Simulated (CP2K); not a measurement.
# C2H5N (ethanimine), step by step

We compute a structure relaxation (singlet C2H5N, PM6), then energy and gradient (triplet C2H5N, PM6), then a structure relaxation (triplet C2H5N, PM6), then energy and forces (singlet C2H5N, PM6) of C2H5N. 

The results are computed with CP2K 2026.2.

2 further runs of the same task are left out: 2 set aside as unsound or not needed.

### Step 1. Starting point

C2H5N has 8 atoms, charge 0, and is taken as a singlet. As SMILES, `[H]/N=C\C`. The coordinates come from a PBE0-D4/def2-TZVP relaxation. The run starts from this shape.

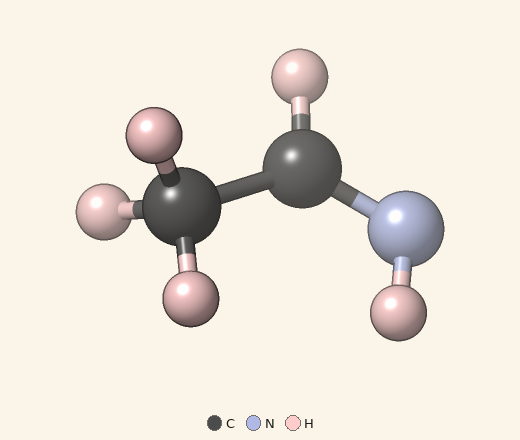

Viewed from a chosen angle; carbon dark grey, nitrogen light blue, hydrogen pink.

### Step 2. A structure relaxation at PM6 (run 1)

The input, run.inp:

```
&FORCE_EVAL
   METHOD Quickstep
   &DFT
      &QS
         METHOD PM6
         EPS_DEFAULT 1.0E-10
         &SE
            &COULOMB
               CUTOFF [angstrom] 50
               RC_RANGE [angstrom] 0
            &END COULOMB
            &EXCHANGE
               CUTOFF [angstrom] 50
               RC_RANGE [angstrom] 0
            &END EXCHANGE
         &END SE
      &END QS
      &POISSON
         PERIODIC NONE
         POISSON_SOLVER ANALYTIC
      &END POISSON
      &SCF
         SCF_GUESS ATOMIC
         EPS_SCF 1.0E-07
         MAX_SCF 150
         ADDED_MOS 4
         &DIAGONALIZATION
            ALGORITHM STANDARD
         &END DIAGONALIZATION
         &MIXING
            METHOD DIRECT_P_MIXING
            ALPHA 0.4
         &END MIXING
      &END SCF
      &PRINT
         &MOMENTS
            PERIODIC F
            REFERENCE COM
            MAX_MOMENT 1
         &END MOMENTS
         &MULLIKEN OFF
         &END MULLIKEN
         &HIRSHFELD OFF
         &END HIRSHFELD
      &END PRINT
   &END DFT
   &SUBSYS
      &CELL
         ABC 18.9 19.3 17.9
         PERIODIC NONE
      &END CELL
      &COORD
         UNIT bohr
         C     -0.8904389     1.1185289    -0.5971535
         C      1.2530774    -0.3231432     0.5372491
         N      1.3186509    -2.6361679     1.1217414
         H     -0.3182299     1.9517091    -2.4012750
         H     -2.5365794    -0.0857936    -0.9074465
         H     -1.4299558     2.6887023     0.6357039
         H      2.9704605     0.7742208     0.9004545
         H     -0.3669848    -3.4878675     0.7107260
      &END COORD
      &TOPOLOGY
         &CENTER_COORDINATES
         &END CENTER_COORDINATES
      &END TOPOLOGY
   &END SUBSYS
&END FORCE_EVAL

&MOTION
   &GEO_OPT
      OPTIMIZER BFGS
      MAX_ITER 100
      MAX_FORCE 4.5E-04
      RMS_FORCE 3.0E-04
   &END GEO_OPT
   &PRINT
      &TRAJECTORY
         &EACH
            GEO_OPT 1
         &END EACH
      &END TRAJECTORY
      &FORCES ON
         &EACH
            GEO_OPT 1
         &END EACH
      &END FORCES
      &RESTART OFF
      &END RESTART
      &RESTART_HISTORY OFF
      &END RESTART_HISTORY
   &END PRINT
&END MOTION

&GLOBAL
   PROJECT run
   RUN_TYPE GEO_OPT
   PRINT_LEVEL LOW
&END GLOBAL
```

Command:

```sh
OMP_NUM_THREADS=1 cp2k.psmp -i run.inp -o run.out
```

The program printed:

```text
CP2K| version string:                                       CP2K version 2026.2
[...]
 GLOBAL| Method name                                                        CP2K
[...]
 GLOBAL| Run type                                                        GEO_OPT
[...]
                             - Atoms:                                          8
[...]
                             - Spherical basis functions:                     17
[...]
 Number of electrons:                                                         18
[...]
     1 P_Mix/Diag. 0.40E+00    0.0     0.77941633       -12.7581372005 -1.28E+01
[...]
  *** SCF run converged in    16 steps ***
[...]
 ENERGY| Total FORCE_EVAL ( QS ) energy [hartree]            -18.078774710564769
[...]
 OPT| Step number                                                              0
[...]
 OPT| Total energy [hartree]                                      -18.0787747106
[...]
 OPT| Step number                                                              6
[...]
 OPT| Total energy [hartree]                                      -18.0829287144
[...]
    10 DIIS/Diag.  0.46E-07    0.0     0.00000005       -18.0829297615 -1.10E-13
  *** SCF run converged in    10 steps ***
  Core-core repulsion energy [eV]:                            935.26084196972477
  Core Hamiltonian energy [eV]:                              -786.21752515973037
  Two-electron integral energy [eV]:                        -1282.20971960060274
  Electronic energy [eV]:                                   -1427.32238496003174
  Total energy [eV]:                                         -492.06154299030698
  Atomic reference energy [eV]:                               492.60730216385298
  Heat of formation [kcal/mol]:                                12.58550652340277
[...]
 ENERGY| Total FORCE_EVAL ( QS ) energy [hartree]            -18.082929761462680
[...]
```

It took 0.34 s on 1 thread of Arm Neoverse V2, shared host.

Step by step:

```csv
step,energy from the first frame kept (eV),largest force (eV/Å)
1,0.0000,1.0056
2,-0.0347,0.1874
3,-0.0383,0.1542
4,-0.0422,0.0785
5,-0.0430,0.0377
6,-0.0433,0.0127
7,-0.0433,0.0093
8,-0.0433,0.0093
```

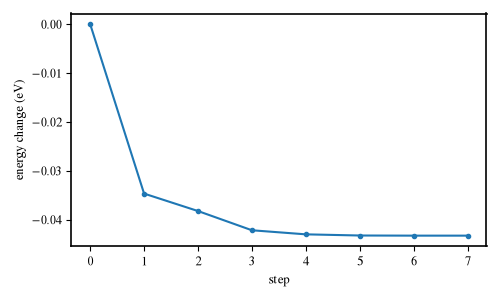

Energy along the run.

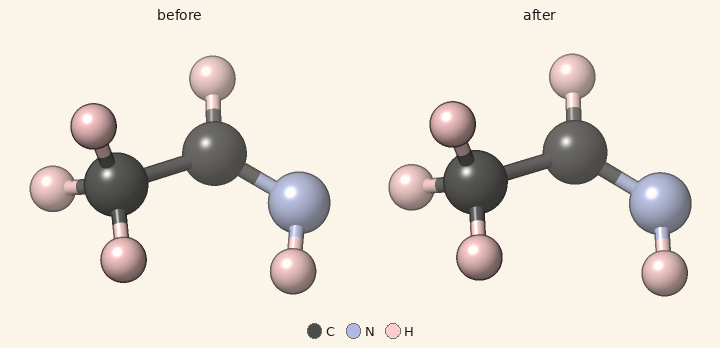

Before and after, at one scale.

After the run. Bond lengths: C1–C2 1.501 Å, C2–N3 1.283 Å, C1–H4 1.099 Å, C1–H5 1.097 Å, C1–H6 1.099 Å, C2–H7 1.104 Å, N3–H8 1.016 Å. Angles: C1–C2–N3 127.6°, C1–C2–H7 114.3°, N3–C2–H7 118.1°, C2–C1–H4 111.1°, C2–C1–H5 113.4°, C2–C1–H6 111.0°, C2–N3–H8 119.5°, H4–C1–H5 107.0°, H4–C1–H6 107.0°, H5–C1–H6 107.0°.

### Step 3. The triplet: energy and forces at PM6 (run 2)

The input, run.inp:

```
&force_eval
  method QUICKSTEP
  &dft
    charge 0
    multiplicity 3
    unrestricted_kohn_sham T
    &qs
      method PM6
      eps_default 1.0E-10
      &se
        &coulomb
          cutoff [angstrom] 50
          rc_range [angstrom] 0
        &end coulomb
        &exchange
          cutoff [angstrom] 50
          rc_range [angstrom] 0
        &end exchange
      &end se
    &end qs
    # isolated system
    &poisson
      periodic NONE
      poisson_solver ANALYTIC
    &end poisson
    &scf
      scf_guess ATOMIC
      eps_scf 1.0E-07
      max_scf 100
      added_mos 2
      &diagonalization
        algorithm STANDARD
      &end diagonalization
      &mixing
        method DIRECT_P_MIXING
        alpha 0.4
      &end mixing
    &end scf
    # extra output
    &print
      &moments
        periodic F
        reference COM
        max_moment 1
      &end moments
      &mo ON
        energies T
        occupation_numbers T
        ndigits 6
        &each
          qs_scf 0
        &end each
        add_last NUMERIC
      &end mo
      &hirshfeld OFF
      &end hirshfeld
    &end print
  &end dft
  &subsys
    # vacuum box
    &cell
      abc [angstrom] 18.9 19.4 17.9
      periodic NONE
    &end cell
    &coord
      UNIT bohr
      C     16.7595974    19.7990386    16.9479162
      C     18.8953715    18.3203486    18.0890953
      N     18.9220148    15.9659200    18.6686856
      H     17.3158817    20.6289704    15.1269893
      H     15.0621906    18.6602386    16.6031186
      H     16.1969938    21.3705877    18.1839463
      H     20.6181725    19.4402192    18.4482018
      H     17.3575389    14.8983475    18.3545754
    &end coord
    &topology
      &center_coordinates
      &end center_coordinates
    &end topology
  &end subsys
  # extra output
  &print
    &forces ON
    &end forces
  &end print
&end force_eval
&global
  project_name run
  run_type ENERGY_FORCE
  print_level MEDIUM
&end global
```

Command:

```sh
OMP_NUM_THREADS=1 cp2k.psmp run.inp > run.out
```

The program printed:

```text
CP2K| version string:                                       CP2K version 2026.2
[...]
 GLOBAL| Method name                                                        CP2K
[...]
 GLOBAL| Run type                                                   ENERGY_FORCE
[...]
                             - Atoms:                                          8
[...]
                             - Spherical basis functions:                     17
[...]
 Number of electrons:                                                         10
[...]
     1 P_Mix/Diag. 0.40E+00    0.0     0.41029605       -12.7999166169 -1.28E+01
[...]
    22 DIIS/Diag.  0.23E-06    0.0     0.00000007       -17.9866131495 -9.95E-13
  *** SCF run converged in    22 steps ***
  Core-core repulsion energy [eV]:                            935.26084512202772
  Core Hamiltonian energy [eV]:                              -779.09804053711207
  Two-electron integral energy [eV]:                        -1291.20687855314441
  Electronic energy [eV]:                                   -1424.70147981368405
  Total energy [eV]:                                         -489.44063469165656
  Atomic reference energy [eV]:                               492.60730216385298
  Heat of formation [kcal/mol]:                                73.02509249606815
[...]
 SE_DIPOLE| Moment [Debye]          1.34221304       0.34060408       0.40933693
 SE_DIPOLE| Derivative [a.u.]       0.00000000       0.00000000       0.00000000
 ENERGY| Total FORCE_EVAL ( QS ) energy [hartree]            -17.986613149545175
[...]
```

It took 0.24 s on 1 thread of Arm Neoverse V2, shared host.

### Step 4. The triplet: a structure relaxation at PM6 (run 3)

The input, qs.inp:

```
&GLOBAL
   PROJECT_NAME qs
   RUN_TYPE GEO_OPT
   PRINT_LEVEL LOW
&END GLOBAL

&FORCE_EVAL
   METHOD QUICKSTEP
   &DFT
      MULTIPLICITY 3
      LSD T
      &QS
         METHOD PM6
         EPS_DEFAULT 1.0E-10
         &SE
            &COULOMB
               CUTOFF [angstrom] 50
               RC_RANGE [angstrom] 0
            &END COULOMB
            &EXCHANGE
               CUTOFF [angstrom] 50
               RC_RANGE [angstrom] 0
            &END EXCHANGE
         &END SE
      &END QS
      &POISSON
         PERIODIC NONE
         POISSON_SOLVER ANALYTIC
      &END POISSON
      &SCF
         SCF_GUESS ATOMIC
         EPS_SCF 1.0E-07
         MAX_SCF 100
         ADDED_MOS 2
         &DIAGONALIZATION
            ALGORITHM STANDARD
         &END DIAGONALIZATION
         &MIXING
            METHOD DIRECT_P_MIXING
            ALPHA 0.4
         &END MIXING
      &END SCF
      &PRINT
         &MOMENTS
            PERIODIC F
            REFERENCE COM
            MAX_MOMENT 1
         &END MOMENTS
         &MULLIKEN OFF
         &END MULLIKEN
         &HIRSHFELD OFF
         &END HIRSHFELD
      &END PRINT
   &END DFT
   &SUBSYS
      &CELL
         ABC 18.9 19.4 17.9
         PERIODIC NONE
      &END CELL
      &COORD
         UNIT bohr
         C     16.7595974    19.7990386    16.9479162
         C     18.8953715    18.3203486    18.0890953
         N     18.9220148    15.9659200    18.6686856
         H     17.3158817    20.6289704    15.1269893
         H     15.0621906    18.6602386    16.6031186
         H     16.1969938    21.3705877    18.1839463
         H     20.6181725    19.4402192    18.4482018
         H     17.3575389    14.8983475    18.3545754
      &END COORD
      &TOPOLOGY
         &CENTER_COORDINATES
         &END CENTER_COORDINATES
      &END TOPOLOGY
   &END SUBSYS
&END FORCE_EVAL

&MOTION
   &GEO_OPT
      OPTIMIZER BFGS
      MAX_ITER 100
      MAX_FORCE 4.5E-04
      RMS_FORCE 3.0E-04
   &END GEO_OPT
   &PRINT
      &TRAJECTORY
         &EACH
            GEO_OPT 1
         &END EACH
      &END TRAJECTORY
      &FORCES ON
         &EACH
            GEO_OPT 1
         &END EACH
      &END FORCES
      &RESTART OFF
      &END RESTART
      &RESTART_HISTORY OFF
      &END RESTART_HISTORY
   &END PRINT
&END MOTION
```

Command:

```sh
OMP_NUM_THREADS=1 cp2k.psmp qs.inp > qs.out
```

The program printed:

```text
CP2K| version string:                                       CP2K version 2026.2
[...]
 GLOBAL| Method name                                                        CP2K
[...]
 GLOBAL| Run type                                                        GEO_OPT
[...]
                             - Atoms:                                          8
[...]
                             - Spherical basis functions:                     17
[...]
 Number of electrons:                                                         10
[...]
     1 P_Mix/Diag. 0.40E+00    0.0     0.41029605       -12.7999166169 -1.28E+01
[...]
  *** SCF run converged in    22 steps ***
[...]
 ENERGY| Total FORCE_EVAL ( QS ) energy [hartree]            -17.986613149545175
[...]
 OPT| Step number                                                              0
[...]
 OPT| Total energy [hartree]                                      -17.9866131495
[...]
 OPT| Step number                                                             18
[...]
 OPT| Total energy [hartree]                                      -18.0267431048
[...]
    14 DIIS/Diag.  0.14E-06    0.0     0.00000005       -18.0267441308 -3.91E-13
  *** SCF run converged in    14 steps ***
  Core-core repulsion energy [eV]:                            926.88911927458912
  Core Hamiltonian energy [eV]:                              -779.47046270811461
  Two-electron integral energy [eV]:                        -1275.90262158929818
  Electronic energy [eV]:                                   -1417.42177350276370
  Total energy [eV]:                                         -490.53265422817452
  Atomic reference energy [eV]:                               492.60730216385298
  Heat of formation [kcal/mol]:                                47.84252174561780
[...]
 ENERGY| Total FORCE_EVAL ( QS ) energy [hartree]            -18.026744130838676
[...]
```

Run time: 1.2 s. Hardware: 1 thread of Arm Neoverse V2, shared host.

Steps, from the record of the run:

```csv
step,energy from the first frame kept (eV),largest force (eV/Å)
1,0.0000,2.0232
2,-0.1303,0.9407
3,-0.1517,0.4979
4,-0.1661,0.2043
5,-0.1742,0.1518
6,-0.1943,0.5212
7,-0.4805,2.2698
8,0.2937,5.6161
9,-0.5368,1.6497
10,-0.6167,0.9690
11,-0.6905,0.8313
12,-0.7262,1.0198
13,-0.7472,0.3999
14,-0.7595,0.1544
15,-0.7617,0.0513
16,-0.7622,0.0340
17,-0.7624,0.0510
18,-0.7625,0.0411
19,-0.7625,0.0184
20,-0.7625,0.0184
```

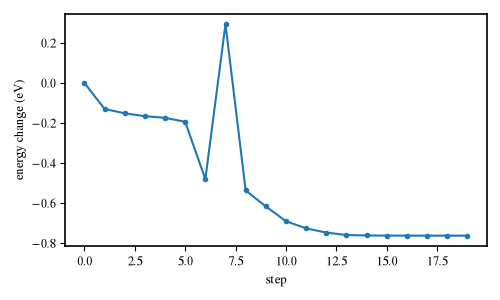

Energy along the run.

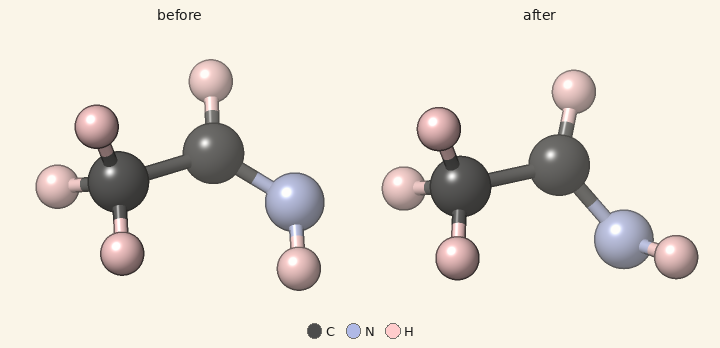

Before and after, at one scale.

After the run. Bond lengths: C1–C2 1.482 Å, C2–N3 1.363 Å, C1–H4 1.102 Å, C1–H5 1.099 Å, C1–H6 1.099 Å, C2–H7 1.086 Å, N3–H8 1.006 Å. Angles: C1–C2–N3 121.1°, C1–C2–H7 119.1°, N3–C2–H7 118.4°, C2–C1–H4 110.5°, C2–C1–H5 112.9°, C2–C1–H6 110.8°, C2–N3–H8 119.0°, H4–C1–H5 107.0°, H4–C1–H6 107.6°, H5–C1–H6 107.7°.

### Step 5. Energy and gradient at PM6 (run 4)

The input, run.inp:

```
&GLOBAL
  PROJECT_NAME run
  RUN_TYPE ENERGY_FORCE
  PRINT_LEVEL MEDIUM
&END GLOBAL
&FORCE_EVAL
  METHOD QS
  &DFT
    CHARGE 0
    MULTIPLICITY 1
    &QS
      METHOD PM6
      EPS_DEFAULT 1.0E-10
      &SE
        &COULOMB
          CUTOFF [angstrom] 50
          RC_RANGE [angstrom] 0
        &END COULOMB
        &EXCHANGE
          CUTOFF [angstrom] 50
          RC_RANGE [angstrom] 0
        &END EXCHANGE
      &END SE
    &END QS
    # cluster boundary conditions
    &POISSON
      PERIODIC NONE
      POISSON_SOLVER ANALYTIC
    &END POISSON
    &SCF
      SCF_GUESS ATOMIC
      EPS_SCF 1.0E-07
      MAX_SCF 150
      ADDED_MOS 4
      &DIAGONALIZATION
        ALGORITHM STANDARD
      &END DIAGONALIZATION
      &MIXING
        METHOD DIRECT_P_MIXING
        ALPHA 0.4
      &END MIXING
    &END SCF
    &PRINT
      &MOMENTS
        PERIODIC F
        REFERENCE COM
        MAX_MOMENT 1
      &END MOMENTS
      &MO ON
        ENERGIES T
        OCCUPATION_NUMBERS T
        NDIGITS 6
        &EACH
          QS_SCF 0
        &END EACH
        ADD_LAST NUMERIC
      &END MO
      &HIRSHFELD OFF
      &END HIRSHFELD
    &END PRINT
  &END DFT
  # structure
  &SUBSYS
    &CELL
      ABC [angstrom] 18.8 19.6 18.1
      PERIODIC NONE
    &END CELL
    &COORD
      UNIT bohr
      C     16.7932213    20.1453592    16.9033602
      C     18.7162576    18.5062013    18.1103698
      N     18.6664803    15.9502088    17.8009914
      H     17.5184301    20.9269726    15.1140749
      H     15.0351448    19.1355557    16.4572469
      H     16.3071327    21.7443642    18.1377009
      H     20.4095977    19.3623965    18.8946005
      H     17.8230672    14.8791744    19.1258803
    &END COORD
    &TOPOLOGY
      &CENTER_COORDINATES
      &END CENTER_COORDINATES
    &END TOPOLOGY
  &END SUBSYS
  # extra output
  &PRINT
    &FORCES ON
    &END FORCES
  &END PRINT
&END FORCE_EVAL
```

Command:

```sh
OMP_NUM_THREADS=1 cp2k.psmp -i run.inp > run.out 2>&1
```

The program printed:

```text
CP2K| version string:                                       CP2K version 2026.2
[...]
 GLOBAL| Method name                                                        CP2K
[...]
 GLOBAL| Run type                                                   ENERGY_FORCE
[...]
                             - Atoms:                                          8
[...]
                             - Spherical basis functions:                     17
[...]
 Number of electrons:                                                         18
[...]
     1 P_Mix/Diag. 0.40E+00    0.0     0.71305420       -12.8513279362 -1.29E+01
[...]
    43 DIIS/Diag.  0.74E-07    0.0     0.00000010       -18.0168861148 -4.26E-14
  *** SCF run converged in    43 steps ***
  Core-core repulsion energy [eV]:                            926.88906941935693
  Core Hamiltonian energy [eV]:                              -789.17097881399786
  Two-electron integral energy [eV]:                        -1255.96498914807148
  Electronic energy [eV]:                                   -1417.15347338803349
  Total energy [eV]:                                         -490.26440396867673
  Atomic reference energy [eV]:                               492.60730216385298
  Heat of formation [kcal/mol]:                                54.02852017580069
[...]
 SE_DIPOLE| Moment [Debye]          1.06597968      -2.88837943      -1.28037754
 SE_DIPOLE| Derivative [a.u.]       0.00000000       0.00000000       0.00000000
 ENERGY| Total FORCE_EVAL ( QS ) energy [hartree]            -18.016886114763054
[...]
```

It took 0.26 s on 1 thread of Arm Neoverse V2, shared host.

### Step 6. Summary of results

| quantity | value |
| --- | --- |
| run 1, PM6: total energy at the end | -18.08293 Eh |
| run 1, PM6: dipole moment | 2.83 D |
| run 1, PM6: heat of formation | 12.6 kcal/mol |
| triplet, run 2: total energy | -17.98661 Eh |
| triplet, run 2: dipole moment | 1.44 D |
| triplet, run 2: HOMO energy (highest over α and β) | -7.29 eV |
| triplet, run 2: LUMO energy (lowest over α and β) | -1.55 eV |
| triplet, run 2: heat of formation at this unrelaxed shape | 73.0 kcal/mol |
| triplet, run 2: largest force on an atom | 3.538 eV/Å |
| triplet, run 3: total energy at the end | -18.02674 Eh |
| triplet, run 3: dipole moment | 1.62 D |
| triplet, run 3: heat of formation | 47.8 kcal/mol |
| run 4, PM6: total energy | -18.01689 Eh |
| run 4, PM6: dipole moment | 3.33 D |
| run 4, PM6: HOMO energy | -8.41 eV |
| run 4, PM6: LUMO energy | -0.19 eV |
| run 4, PM6: HOMO–LUMO gap | 8.23 eV |
| run 4, PM6: heat of formation at this unrelaxed shape | 54.0 kcal/mol |
| run 4, PM6: largest force on an atom | 4.980 eV/Å |
| adiabatic energy of the triplet above the singlet (no zero-point term) | 1.529 eV |

What this shows: The adiabatic energy of the triplet above the singlet (no zero-point term) is 1.53 eV (148 kJ/mol). The largest force (run 4, PM6) is 4.98 eV/Å: the shape isn't a stationary point for this species at this level. The optimisation (run 1, PM6) took 7 steps. The optimisation (triplet, run 3) took 19 steps.
